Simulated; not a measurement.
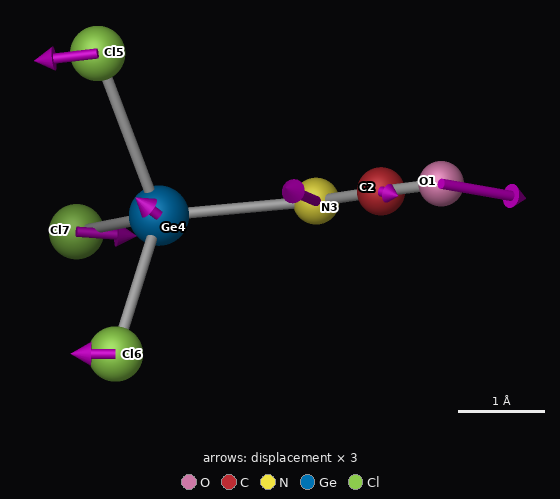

A relaxation of GeCNOCl₃ (coarse preliminary run). The starting structure is drawn; purple arrows show the displacements, 3 times their true length. The two geometries are superimposed by the best rigid fit.

Style: ball-and-stick. Shown at a tilt.

The start comes from a force field.

Computed with an electronic-structure code, RKS PBE-D4/def2-SVP. Set-up: force threshold 0.03 eV/Å; at most 200 steps.

Atoms of which element are displaced furthest, and by how much?

Answer. Oxygen: up to 0.45 Å, against 0.33 Å for nitrogen.

What happened in the run?

Answer. The energy falls by 44.8 kJ/mol in 7 accepted moves (8 points after the start). The largest force component goes from 4.6 to 0.012 eV/Å. The line search rejected the trial step at point 5 of the run, counted from 0. The largest move after the best rigid fit is that of O1, 0.45 Å. By element the largest moves are O 0.45 Å, N 0.33 Å, Cl 0.26 Å, Ge 0.12 Å, C 0.09 Å. Some distances before and after: O1–C2 1.240 → 1.177 Å, C2–N3 1.285 → 1.223 Å, Ge4–Cl5 2.209 → 2.148 Å, Ge4–Cl6 2.096 → 2.150 Å. Among the angles between lasting bonds that change: C2–N3–Ge4 118.0° → 140.2°, N3–Ge4–Cl6 113.3° → 110.0°, Cl5–Ge4–Cl7 106.8° → 110.0°.

The run behind this (7 atoms in its input) took 16 s of wall time on 4 threads of Arm Neoverse V2. Launch command: `dft run in.yaml --threads 4 --pin off --events-out ev --progress --plain --max-ram 11315MiB`. The host was shared, and the program was a development build.
